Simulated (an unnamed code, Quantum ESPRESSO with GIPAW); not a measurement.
# From a model of amorphous Si₁₁P₂O₂₇ to its ²⁹Si spectrum

The model of amorphous phosphorus-doped silica has 40 atoms (Si₁₁P₂O₂₇). It was melted and quenched by classical molecular dynamics and then relaxed with PBE. GIPAW shieldings (PBE, Quantum ESPRESSO) of its 11 Si atoms became shifts by a line fitted to 11 measured values of crystals (zero: tetramethylsilane), with a scatter of 1.4 ppm. The spectrum is drawn for fast spinning at 9.4 T, each atom's line broadened by 4 ppm. The legend counts the atoms of each kind, Qⁿ having n bridging oxygens.

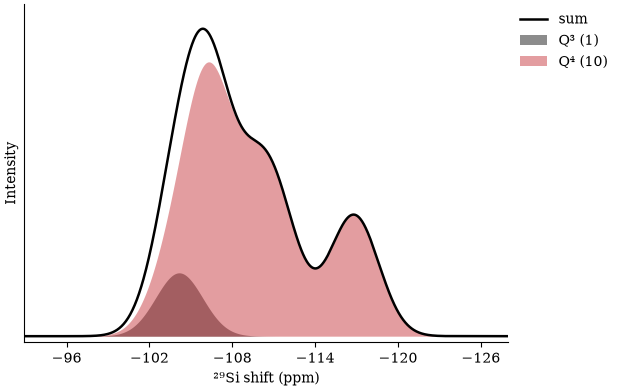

On average the isotropic shift is −104.1 ppm for Q³ (one atom) and −109.4 ppm for Q⁴. No two atoms of a glass have quite the same surroundings, which spreads their shifts into a band. Its humps here come from there being just 11 atoms. With so few atoms and so fast a quench the model tells how the surroundings show in the spectrum, not how common each is in a real glass.

Unless a measurement is named, the values are calculated.

Wall times in the study that this comes from, which may hold more runs than are used here (PBE, Si11P2O27, 40 atoms), on shared hosts:

| program | run | k-mesh | cutoff | hardware | wall time |
| --- | --- | --- | --- | --- | --- |
| unnamed code | cell relaxation | 2×2×2 | 420 eV | 4 threads of Arm Neoverse V1 | 3 min |
| unnamed code | SCF and fields at the nuclei | 2×2×2 | 420 eV | 4 threads of Arm Neoverse V1 | 22 s |

Each time is that of one step. Some steps read the files of earlier runs, which need not all be listed here.

[This study's Quantum ESPRESSO runs used a patched development version (8.0dev).]
